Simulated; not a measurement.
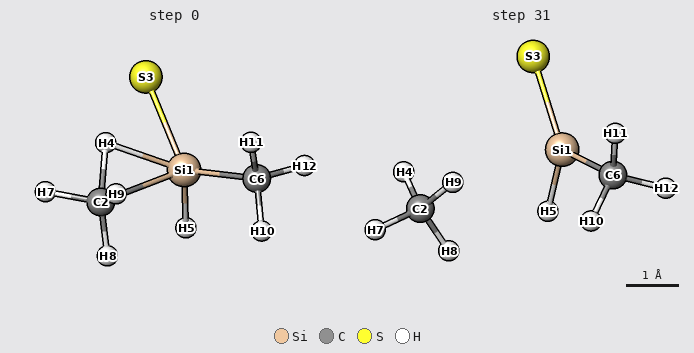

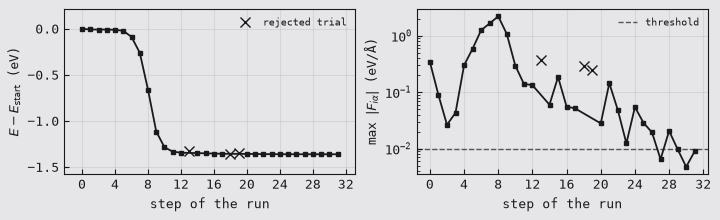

First and last geometry of a relaxation of C₂H₈SSi, with the history of the run. Style: ball-and-stick. Shown from a free direction.

Computed with RKS r2SCAN-D4/def2-mTZVP.

Input
```yaml
crystal:
  periodic: [false, false, false]
  atoms:
    - {symbol: Si, position_ang: [-0.741389, 0.472999, -0.048995]}
    - {symbol: C, position_ang: [1.334641, 0.534081, -0.374506]}
    - {symbol: S, position_ang: [-1.338182, 0.801816, -1.958630]}
    - {symbol: H, position_ang: [0.356612, 0.734971, -1.292402]}
    - {symbol: H, position_ang: [-0.870817, 1.557140, 0.962470]}
    - {symbol: C, position_ang: [-0.918024, -1.181022, 0.774705]}
    - {symbol: H, position_ang: [1.919756, 1.123531, -1.089715]}
    - {symbol: H, position_ang: [1.511265, 1.005166, 0.596679]}
    - {symbol: H, position_ang: [1.682999, -0.496979, -0.390451]}
    - {symbol: H, position_ang: [-0.319472, -1.254210, 1.685693]}
    - {symbol: H, position_ang: [-0.646912, -1.985509, 0.089394]}
    - {symbol: H, position_ang: [-1.970376, -1.311984, 1.045658]}
basis:
  gaussian: {orbitals: def2-mTZVP}
hamiltonian: {xc: r2scan, dispersion: d4}
relax: {f_tol: 0.01, max_steps: 60, escape_saddle: false}
```

Run as
```bash
dft run in.yaml --threads 4 --pin off --events-out ev --progress --plain --max-ram 9574MiB
```

Did the run converge, and what did it change?

Answer. It converged. The atom that moves furthest after the best rigid fit is H7 (1.13 Å). Largest moves by element: H 1.13 Å, S 0.93 Å, Si 0.81 Å, C 0.58 Å. Near-neighbour distances that change, for instance: S3–H4 1.822 → 3.681 Å, Si1–H4 1.679 → 3.257 Å, Si1–C2 2.102 → 3.454 Å, C2–H4 1.356 → 1.090 Å. Bonds break, among them: Si1–C2 (2.10 → 3.45 Å), Si1–H4 (1.68 → 3.26 Å). Bond angles that change, for instance: H4–C2–H7 82.2° → 109.2°, H4–C2–H8 130.8° → 109.9°, S3–Si1–C6 122.3° → 127.2°. After 28 accepted moves (31 points after the start) the energy has fallen by 1.360 eV. The largest force component goes from 0.34 to 0.009 eV/Å. The line search rejected the trial steps at points 13, 18, 19 of the run, counted from 0. The forces were under the threshold at step 27 (counted from 0), but the run went on from there. The run took 48 s on 4 threads of Intel Xeon Platinum 8488C, on a shared host.

```json
{"step": "0", "E − E(0), eV": "0.0000", "largest force component, eV/Å": "0.3449", "note": ""}
{"step": "1", "E − E(0), eV": "-0.0074", "largest force component, eV/Å": "0.0895", "note": ""}
{"step": "2", "E − E(0), eV": "-0.0080", "largest force component, eV/Å": "0.0265", "note": ""}
{"step": "3", "E − E(0), eV": "-0.0082", "largest force component, eV/Å": "0.0434", "note": ""}
{"step": "4", "E − E(0), eV": "-0.0107", "largest force component, eV/Å": "0.3014", "note": ""}
{"step": "5", "E − E(0), eV": "-0.0219", "largest force component, eV/Å": "0.5922", "note": ""}
{"step": "6", "E − E(0), eV": "-0.0872", "largest force component, eV/Å": "1.2635", "note": ""}
{"step": "7", "E − E(0), eV": "-0.2595", "largest force component, eV/Å": "1.6614", "note": ""}
{"step": "8", "E − E(0), eV": "-0.6604", "largest force component, eV/Å": "2.2254", "note": ""}
{"step": "9", "E − E(0), eV": "-1.1138", "largest force component, eV/Å": "1.0809", "note": ""}
{"step": "10", "E − E(0), eV": "-1.2846", "largest force component, eV/Å": "0.2956", "note": ""}
{"step": "11", "E − E(0), eV": "-1.3319", "largest force component, eV/Å": "0.1414", "note": ""}
{"step": "12", "E − E(0), eV": "-1.3436", "largest force component, eV/Å": "0.1335", "note": ""}
{"step": "13", "E − E(0), eV": "-1.3233", "largest force component, eV/Å": "0.3670", "note": "rejected"}
{"step": "14", "E − E(0), eV": "-1.3480", "largest force component, eV/Å": "0.0603", "note": ""}
{"step": "16", "E − E(0), eV": "-1.3532", "largest force component, eV/Å": "0.0559", "note": ""}
{"step": "17", "E − E(0), eV": "-1.3553", "largest force component, eV/Å": "0.0517", "note": ""}
{"step": "18", "E − E(0), eV": "-1.3523", "largest force component, eV/Å": "0.2961", "note": "rejected"}
{"step": "19", "E − E(0), eV": "-1.3512", "largest force component, eV/Å": "0.2528", "note": "rejected"}
{"step": "20", "E − E(0), eV": "-1.3566", "largest force component, eV/Å": "0.0281", "note": ""}
{"step": "21", "E − E(0), eV": "-1.3576", "largest force component, eV/Å": "0.1450", "note": ""}
{"step": "22", "E − E(0), eV": "-1.3588", "largest force component, eV/Å": "0.0483", "note": ""}
{"step": "23", "E − E(0), eV": "-1.3595", "largest force component, eV/Å": "0.0124", "note": ""}
{"step": "24", "E − E(0), eV": "-1.3598", "largest force component, eV/Å": "0.0547", "note": ""}
{"step": "25", "E − E(0), eV": "-1.3600", "largest force component, eV/Å": "0.0288", "note": ""}
{"step": "27", "E − E(0), eV": "-1.3603", "largest force component, eV/Å": "0.0065", "note": ""}
{"step": "28", "E − E(0), eV": "-1.3604", "largest force component, eV/Å": "0.0207", "note": ""}
{"step": "29", "E − E(0), eV": "-1.3604", "largest force component, eV/Å": "0.0098", "note": ""}
{"step": "30", "E − E(0), eV": "-1.3604", "largest force component, eV/Å": "0.0048", "note": ""}
{"step": "31", "E − E(0), eV": "-1.3605", "largest force component, eV/Å": "0.0090", "note": ""}
```
